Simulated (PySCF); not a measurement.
C4H9ClSi (SMILES C=C(Cl)[SiH](C)C)

```json
{"atom": "C", "x (Å)": "2.5629", "y (Å)": "-0.3104", "z (Å)": "-0.4525"}
{"atom": "C", "x (Å)": "1.3007", "y (Å)": "-0.1869", "z (Å)": "-0.8236"}
{"atom": "Cl", "x (Å)": "0.9193", "y (Å)": "-0.1980", "z (Å)": "-2.5215"}
{"atom": "Si", "x (Å)": "-0.2219", "y (Å)": "0.0169", "z (Å)": "0.3000"}
{"atom": "C", "x (Å)": "-1.4397", "y (Å)": "-1.3848", "z (Å)": "-0.0982"}
{"atom": "C", "x (Å)": "-1.0028", "y (Å)": "1.7081", "z (Å)": "-0.0713"}
{"atom": "H", "x (Å)": "3.3784", "y (Å)": "-0.4203", "z (Å)": "-1.1495"}
{"atom": "H", "x (Å)": "2.8132", "y (Å)": "-0.3032", "z (Å)": "0.5938"}
{"atom": "H", "x (Å)": "0.2568", "y (Å)": "-0.0613", "z (Å)": "1.6889"}
{"atom": "H", "x (Å)": "-1.7211", "y (Å)": "-1.3712", "z (Å)": "-1.1475"}
{"atom": "H", "x (Å)": "-1.0065", "y (Å)": "-2.3576", "z (Å)": "0.1132"}
{"atom": "H", "x (Å)": "-2.3487", "y (Å)": "-1.2935", "z (Å)": "0.4886"}
{"atom": "H", "x (Å)": "-0.3215", "y (Å)": "2.5197", "z (Å)": "0.1663"}
{"atom": "H", "x (Å)": "-1.2642", "y (Å)": "1.7947", "z (Å)": "-1.1225"}
{"atom": "H", "x (Å)": "-1.9092", "y (Å)": "1.8558", "z (Å)": "0.5082"}
```

Geometry: GFN2-xTB.

The calculation used PBE0/pcSseg-1, SCF density, gas phase, non-relativistic (PySCF).

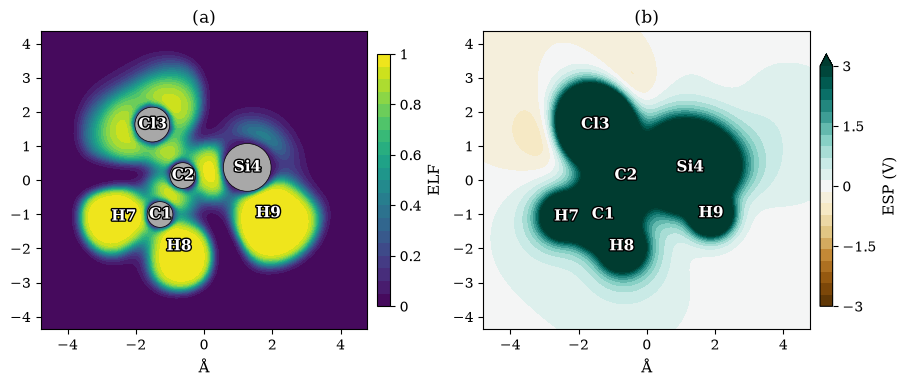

Figure 1. (a) ELF; (b) electrostatic potential on the plane of atoms H7, C1 and H8. Grey discs cover the atomic cores in the ELF map.

Q: Describe what can be read from this map.

A: The plane passes through C, Cl, Si and H nuclei.
C–C (1.32 Å): the ELF peaks at about 0.90 between the atoms: a multiple bond.
C–Cl (1.74 Å): the ELF peaks at about 0.90 between the atoms; a shared electron pair.
C–Si (1.90 Å): the ELF peaks at about 1 between the atoms, as expected for localised, covalent bonding.
C–H (1.08 Å): the ELF climbs to about 1 towards the hydrogen, as it does in any bond to H (a covalent bond by its length).
Si–H (1.47 Å): the ELF climbs to about 1 towards the hydrogen.
The ELF also peaks beside Cl3, away from the bonds: lone-pair regions.
In this plane, outside the dense part of the molecule, the potential is most negative (−0.6 V) near Cl3.

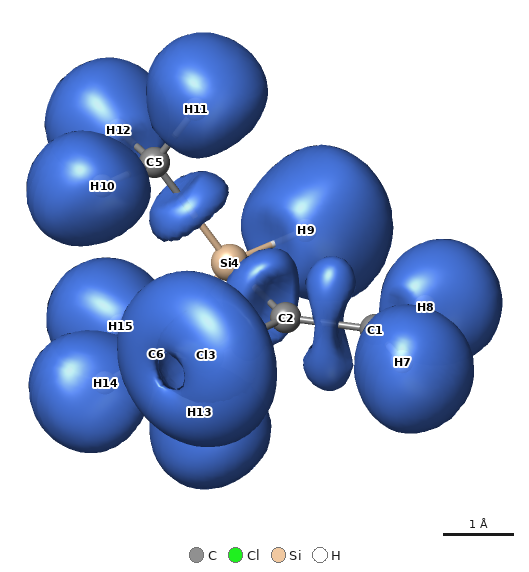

Figure 2. Isosurface of the ELF at 0.8 (blue), seen at an oblique angle. Core shells and regions of very low density are left out.

Q: Describe the localisation domains.

A: The surface consists of one region between bonded C–C atoms (shared pairs), one region between bonded C–Cl atoms (shared pairs), three regions between bonded C–Si atoms (shared pairs), nine regions around hydrogen nuclei and one ring or bowl of non-bonding electrons around Cl.

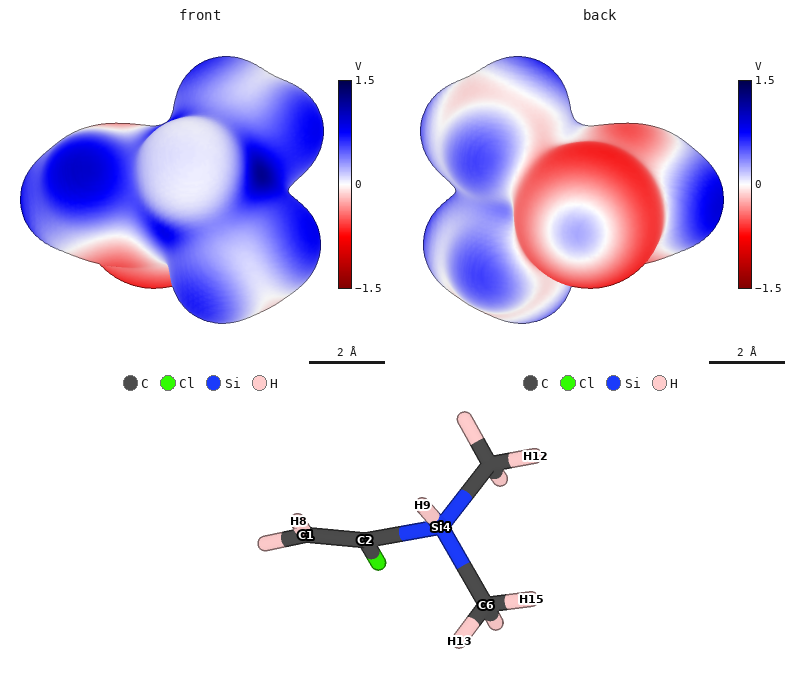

Figure 3. The electrostatic potential painted on the density surface at 0.002 e/bohr³, seen from the front and from behind; the colour scale runs from red (negative) to blue (positive). The bare structure is drawn below in the same view.

Q: Describe the electrostatic potential map.

A: The most negative region (about −0.7 V, or −16 kcal/mol for a unit charge) lies over Cl3, the most positive (about +1.0 V, or +23 kcal/mol for a unit charge) over Si4 and H8. Cl3 shows a σ-hole: about +0.2 V at the tip opposite its bond, against about −0.4 V, or −9 kcal/mol for a unit charge on its flanks.

Time and hardware: the PBE0/pcSseg-1 NMR shielding run behind this (15 atoms in its input) took 50 s of wall time on one thread of Arm Neoverse N1, with a peak memory of 0.74 GiB. The host was shared with other jobs.
